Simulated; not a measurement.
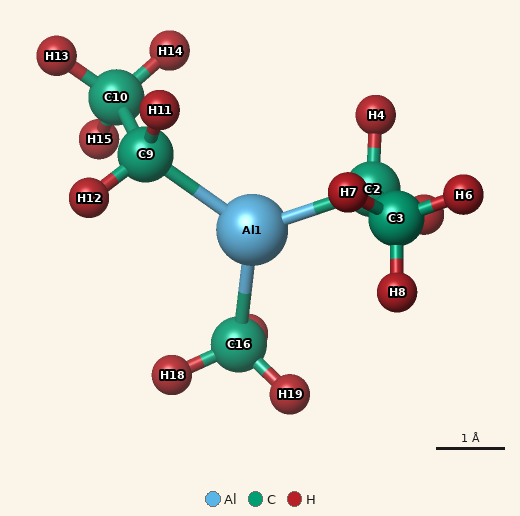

The input geometry of the first run (ball-and-stick view, seen at a tilt; atoms are numbered from 1 in the order of the input). Sticks mark near contacts. Bond lengths as drawn: Al–C 1.96 to 1.97 Å, C–C 1.54 Å and C–H 1.10 to 1.11 Å.

# C$_{5}$H$_{13}$Al: a changed input and its effect

System: C$_{5}$H$_{13}$Al.
Method of the first run: RKS PBE-D4/def2-TZVP.

The geometry comes from this level: PBE0-D4/def2-SVP. Text and figures count atoms from 1; the logs count them from 0 in places.

The input, the first run:
```yaml
crystal:
  periodic: [false, false, false]
  atoms:
    - {symbol: Al, position_ang: [-0.185909, -0.368053, 0.009483]}
    - {symbol: C, position_ang: [1.788636, -0.382733, 0.000362]}
    - {symbol: C, position_ang: [2.400581, -0.339881, 1.407459]}
    - {symbol: H, position_ang: [2.153835, 0.482053, -0.583519]}
    - {symbol: H, position_ang: [2.153212, -1.280520, -0.531007]}
    - {symbol: H, position_ang: [3.503967, -0.335833, 1.387754]}
    - {symbol: H, position_ang: [2.093705, 0.561325, 1.965676]}
    - {symbol: H, position_ang: [2.101174, -1.210295, 2.016218]}
    - {symbol: C, position_ang: [-1.159118, 1.350245, 0.001417]}
    - {symbol: C, position_ang: [-1.647508, 1.768874, -1.392305]}
    - {symbol: H, position_ang: [-0.508675, 2.141312, 0.416702]}
    - {symbol: H, position_ang: [-2.025046, 1.283905, 0.685605]}
    - {symbol: H, position_ang: [-2.191582, 2.728886, -1.377864]}
    - {symbol: H, position_ang: [-0.813181, 1.892951, -2.103982]}
    - {symbol: H, position_ang: [-2.333853, 1.024699, -1.831127]}
    - {symbol: C, position_ang: [-1.179981, -2.061916, 0.000016]}
    - {symbol: H, position_ang: [-1.332867, -2.405742, -1.039657]}
    - {symbol: H, position_ang: [-2.181191, -1.978012, 0.453506]}
    - {symbol: H, position_ang: [-0.636219, -2.871265, 0.515271]}
basis:
  gaussian: {orbitals: def2-TZVP, initial_orbitals: start.molden}
hamiltonian: {xc: pbe, dispersion: d4}
scf: {omitted_lower_state_checks: [starts]}
output: {orbitals: {seedname: orbitals}}
```

Command:
```bash
dft run in.yaml --threads 2 --pin off --events-out ev --progress --plain --max-ram 32768MiB --backend cuda --devices 0, --max-vram 18GiB
```

Hardware: 2 CPU threads, shared host.

Output (the first run):
```
Functional definition: PBE
  parameter kappa = 0.804
  parameter beta = 0.06672455060314922
  exchange = pbe_x(kappa = kappa, mu = beta*pi^2/3)
  correlation = pbe_c(beta = beta)
these checks for a lower state are left out or cut short: starts
1731 factors; their error is unknown
mean field evaluation 1: about -11984.9051 eV, gradient 1.1e1 eV
mean field evaluation 2: about -11985.0246 eV, gradient 1.2e-1 eV
mean field evaluation 4: about -11984.9704 eV, gradient 5.2e-4 eV
mean field -11984.97035188 eV, -440.4395367270 hartree, gradient 1.3e-5 eV, S^2 0.000000; 0 other end points of the search recorded, 0 dependent functions left out
reference -11984.97041000 eV, -440.4395388627 hartree; 28, 28 occupied and 242, 242 virtual orbitals, 1731 factors
Total energy: -11985.32303398 eV, -440.4524975551 hartree
Checks for a lower state left out: starts
```

For the second run the input was changed thus:
```diff
+total_charge: 1
+magnetization: {spin_polarized: true, initial_magnetization: 1}
```

How does the second run compare with the first run?

The total energies belong to different systems, so their difference says nothing on which is more stable or more accurate. The HOMO goes from −5.66 to −10.92 eV. The LUMO goes from −1.35 to −11.04 eV. Where the LUMO lies below the HOMO, the two belong to different spins, or the levels aren't filled from the bottom.

Output (the second run):
```
Functional definition: PBE
  parameter kappa = 0.804
  parameter beta = 0.06672455060314922
  exchange = pbe_x(kappa = kappa, mu = beta*pi^2/3)
  correlation = pbe_c(beta = beta)
these checks for a lower state are left out or cut short: starts
1731 factors; their error is unknown
mean field evaluation 1: about -11976.5234 eV, gradient 7.5e0 eV
mean field evaluation 2: about -11976.6622 eV, gradient 1.9e-1 eV
mean field evaluation 4: about -11976.6068 eV, gradient 4.0e-3 eV
mean field evaluation 8: about -11976.6068 eV, gradient 5.9e-6 eV
mean field -11976.60680824 eV, -440.1321821673 hartree, gradient 5.9e-6 eV, S^2 0.753571; 0 other end points of the search recorded, 0 dependent functions left out
reference -11976.60685932 eV, -440.1321840442 hartree; 28, 27 occupied and 242, 243 virtual orbitals, 1731 factors
Total energy: -11976.92156661 eV, -440.1437493239 hartree
Checks for a lower state left out: starts
```

The two runs side by side:

| quantity | the first run | the second run |
| --- | --- | --- |
| outcome | converged | converged |
| total energy (hartree) | −440.452498 | −440.143749 |
| HOMO (eV) | −5.66 | −10.92 |
| LUMO (eV) | −1.35 | −11.04 |
| basis functions | 270 | 270 |
| ⟨S²⟩ | – | 0.754 |
| wall time (shared host) | 7 s | 7 s |

Hardware used for the timed runs behind this: one NVIDIA H100 GPU, with 2 threads of AMD EPYC 7R13. The machines and some GPUs were shared with other jobs. The program was a development build.
